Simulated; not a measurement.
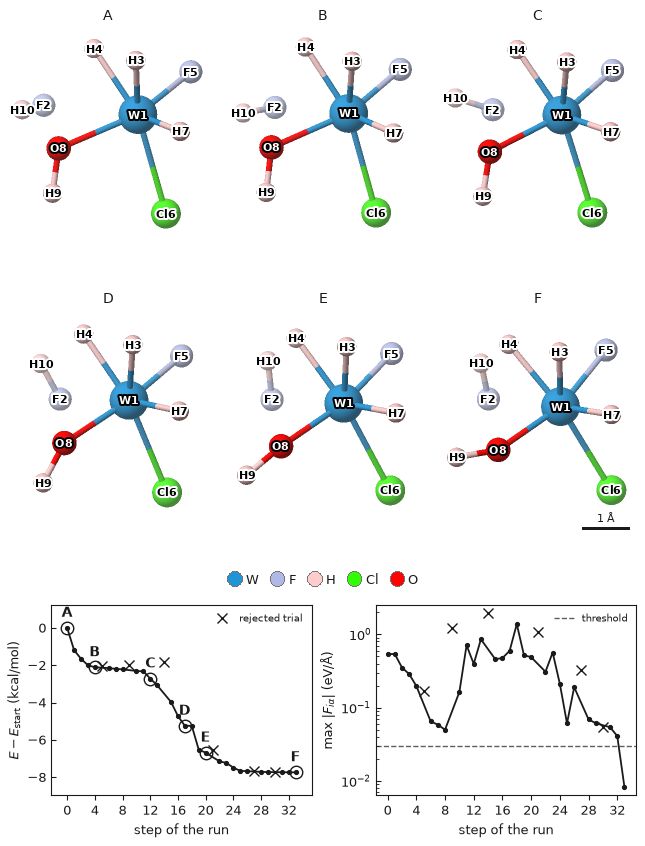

Frames of a relaxation of WH5OClF2, marked on the history of the run. Style: ball-and-stick. Shown from a free direction.

The run was meant to prepare an end point of a later path (reaction) calculation, from a guessed geometry; whether the relaxed structure still is that end point isn't judged here.

Computed with an electronic-structure code, RKS PBE/def2-SVP. Set-up: no spin polarisation; force threshold 0.03 eV/Å; at most 50 steps.

What happens along the run?

Answer. The atom that moves furthest after the best rigid fit is H9 (0.96 Å). By element the largest moves are H 0.96 Å, O 0.53 Å, Cl 0.49 Å, F 0.41 Å, W 0.28 Å. Among the contacts that change: W1–F2 3.042 → 2.562 Å, W1–H10 2.895 → 2.460 Å, W1–O8 1.919 → 1.837 Å, W1–H4 1.718 → 1.751 Å. Among the angles between lasting bonds that change: W1–O8–H9 119.0° → 156.5°, F5–W1–O8 152.5° → 164.7°, Cl6–W1–O8 88.0° → 98.7°. After 27 accepted moves (33 points after the start) the energy has fallen by 7.74 kcal/mol. The largest force component goes from 0.54 to 0.0083 eV/Å. The line search rejected the trial steps at points 5, 9, 14, 21, 27, 30 of the run, counted from 0. The run took 61 s on 4 threads of Arm Neoverse V2 (shared host), peak memory 0.17 GiB. From step 0 to 4: F2 moves most (0.39 Å), energy −2.11 kcal/mol. From step 4 to 12: H10 moves most (0.43 Å), energy −0.60 kcal/mol. From step 12 to 17: H10 moves most (0.49 Å), energy −2.53 kcal/mol. From step 17 to 20: H9 moves most (0.30 Å), energy −1.44 kcal/mol. From step 20 to 33: H9 moves most (0.42 Å), energy −1.06 kcal/mol.

Limits of the set-up: the start holds two separate molecules, 2.2 Å apart at their closest, whose relative position is a soft coordinate and is computed without a dispersion correction.
